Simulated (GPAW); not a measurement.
# SrHfO₃: crystal density minus free atoms

SrHfO₃ (space group Pm3̄m, No. 221), with a = 4.157 Å. Plotted is the PBE density from GPAW (a 550 eV cutoff and 5 × 5 × 5 k-points) minus the superposed densities of free spherical atoms, in a plane that holds the shortest Hf–O distance. The cell and the atoms were relaxed with PBE first. Red marks more electrons than in the free atoms, blue fewer; grey discs hide the 0.65 Å about each nucleus in or near the plane.

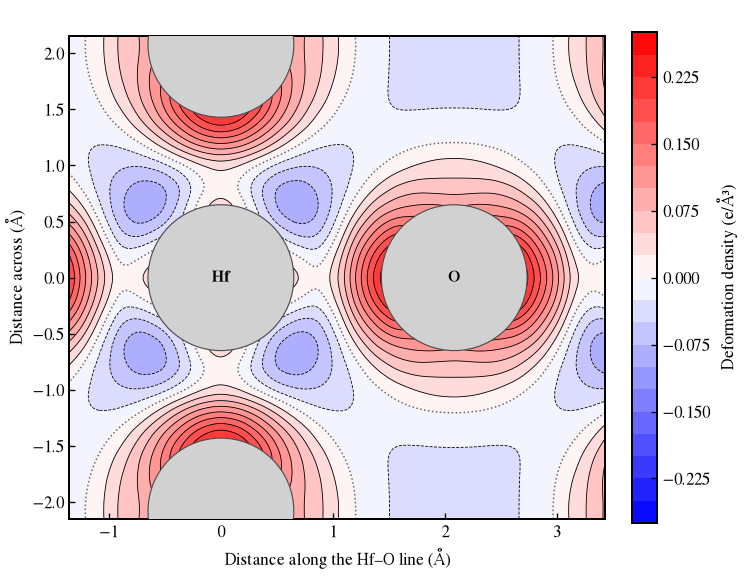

Hf and O are 2.08 Å apart. Halfway between them the deformation density is 0.046 e/Å³. Summed over the region nearest to each atom, the charges are O −0.30 e, Sr +0.35 e and Hf +0.54 e (positive: electrons lost). Charges counted in this way are much smaller than oxidation numbers. The structure is taken as given: this run doesn't tell whether it is the form that the compound takes at room conditions.

Values given without a source come from calculations.

The run (GPAW, SCF and density, PBE, SrHfO3, 5 atoms, k-mesh 5×5×5, cutoff 550 eV) took 9.8 s on 4 MPI ranks of Arm Neoverse V1, shared host.
